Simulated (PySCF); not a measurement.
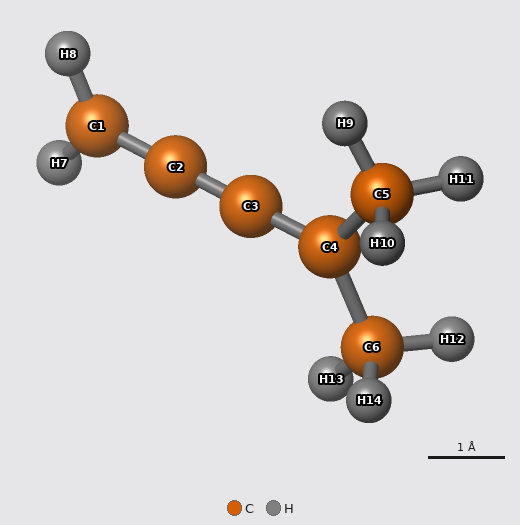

Figure 1. The structure (ball-and-stick view, seen at a tilt; atoms are numbered from 1 in the order of the input).

## Run report: C$_{6}$H$_{8}$, NMR shielding calculation

- system: C$_{6}$H$_{8}$, SMILES C=C=C=C(C)C
- method: GIAO revPBE/pcSseg-1 NMR shielding, non-relativistic, IEF-PCM acetonitrile (PySCF 2.14.0)

The geometry comes from this level: GFN2-xTB. It belongs to a series of runs on one base structure; here: solvent acetonitrile; revPBE/pcSseg-1; grid level 4; guess sap. Figures and captions count atoms from 1; the log counts them from 0 in places.

Input file
```
{"job": {"kind": "nmr", "xc": "revPBE", "basis": "pcSseg-1", "solvent": "acetonitrile", "pop": true, "scf": {"guess": "sap"}, "grid": 4}, "charge": 0, "multiplicity": 1}
C      3.225066    -0.053087     0.085634
C      1.920042    -0.025854     0.172390
C      0.665675     0.002997     0.255211
C     -0.646235     0.016746     0.346406
C     -1.422069    -1.209227     0.724556
C     -1.448739     1.254257     0.079194
H      3.790996     0.822554    -0.188530
H      3.782531    -0.954042     0.285136
H     -0.756858    -2.044689     0.926531
H     -2.024359    -1.012321     1.611986
H     -2.100700    -1.486437    -0.083097
H     -2.164618     1.070014    -0.722454
H     -0.807814     2.084938    -0.204551
H     -2.013597     1.533678     0.969447
```

The first line tells a small driver script what to run in PySCF; the rest is the geometry in Å.

Hardware: 1 CPU thread, shared host.

Run as:
```bash
OMP_NUM_THREADS=1 python <driver script> task.json out
```

Log
```
final grid: 297312 points
cycle   1  E = -220.9987700397  dE =  9.816e+00  |g| = 4.647e+00  |ddm| = 2.615e+01
cycle   2  E = -187.4622857128  dE =  3.354e+01  |g| = 1.119e+01  |ddm| = 2.757e+01
cycle   3  E = -217.9429072837  dE = -3.048e+01  |g| = 6.457e+00  |ddm| = 1.029e+01
cycle   4  E = -231.3034384915  dE = -1.336e+01  |g| = 2.646e+00  |ddm| = 8.110e+00
cycle   5  E = -232.3562672981  dE = -1.053e+00  |g| = 1.688e+00  |ddm| = 1.978e+00
cycle   6  E = -233.0779092759  dE = -7.216e-01  |g| = 8.614e-01  |ddm| = 1.499e+00
cycle   7  E = -233.2232095545  dE = -1.453e-01  |g| = 4.459e-01  |ddm| = 8.445e-01
cycle   8  E = -233.2751254192  dE = -5.192e-02  |g| = 1.416e-01  |ddm| = 5.571e-01
cycle   9  E = -233.2778679388  dE = -2.743e-03  |g| = 9.459e-02  |ddm| = 1.794e-01
cycle  10  E = -233.2803696096  dE = -2.502e-03  |g| = 1.134e-02  |ddm| = 8.371e-02
cycle  11  E = -233.2803898165  dE = -2.021e-05  |g| = 6.328e-03  |ddm| = 1.193e-02
cycle  12  E = -233.2804005818  dE = -1.077e-05  |g| = 9.596e-04  |ddm| = 6.636e-03
cycle  13  E = -233.2804008329  dE = -2.511e-07  |g| = 1.052e-04  |ddm| = 1.191e-03
cycle  14  E = -233.2804008364  dE = -3.504e-09  |g| = 1.221e-05  |ddm| = 1.444e-04
cycle  15  E = -233.2804008364  dE = -2.950e-11  |g| = 2.978e-06  |ddm| = 1.503e-05
converged SCF energy = -233.2804008364

GIAO shielding tensors (ppm)
atom      isotropic    diamagn.    paramagn.     s11        s22        s33       span
  0 C       94.105     267.070    -172.964     32.304     82.455    167.558    135.254
  1 C       10.316     258.738    -248.423    -26.174     27.252     29.868     56.042
  2 C       20.541     248.417    -227.875      1.642      1.971     58.011     56.369
  3 C       50.197     265.144    -214.948    -13.233      7.725    156.097    169.330
  4 C      153.925     247.481     -93.556    136.182    144.451    181.142     44.960
  5 C      154.316     247.828     -93.512    136.306    145.401    181.242     44.936
  6 H       26.449      31.168      -4.719     24.531     25.553     29.264      4.734
  7 H       26.453      30.837      -4.384     24.527     25.567     29.265      4.738
  8 H       29.600      30.821      -1.220     25.821     28.738     34.243      8.422
  9 H       29.488      28.750       0.738     26.284     27.868     34.313      8.029
 10 H       29.466      29.375       0.091     26.316     27.722     34.358      8.042
 11 H       29.495      29.587      -0.092     26.289     27.849     34.347      8.059
 12 H       29.604      31.017      -1.413     25.827     28.686     34.299      8.472
 13 H       29.483      28.909       0.575     26.305     27.762     34.383      8.079
```

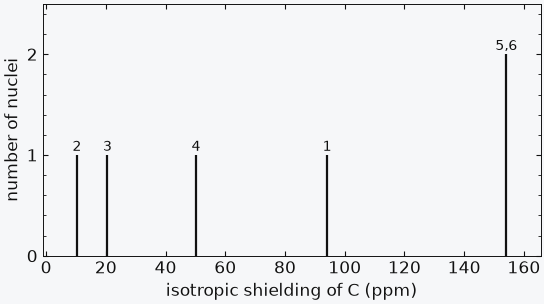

Figure 2. Isotropic shieldings of the carbon nuclei in this fixed geometry, labelled by atom number; shielding grows to the right, so chemical shift grows to the left. The least shielded is C2 (10.3 ppm), the most shielded C6 (154.3 ppm).

Summary

| quantity | value |
| --- | --- |
| outcome | converged |
| total energy | −233.280401 hartree |
| HOMO | −5.51 eV |
| LUMO | −1.97 eV |
| dipole moment | 1.89 D |
| isotropic shielding, C | 10.3 to 154.3 ppm |
| isotropic shielding, H | 26.4 to 29.6 ppm |
| wall time | 30 s |
| peak memory | 0.76 GiB |

Settings chosen away from the usual ones: solvent acetonitrile; revPBE/pcSseg-1; grid level 4; guess sap.

Hardware used: one thread of Arm Neoverse V2. The machine was shared with other jobs.
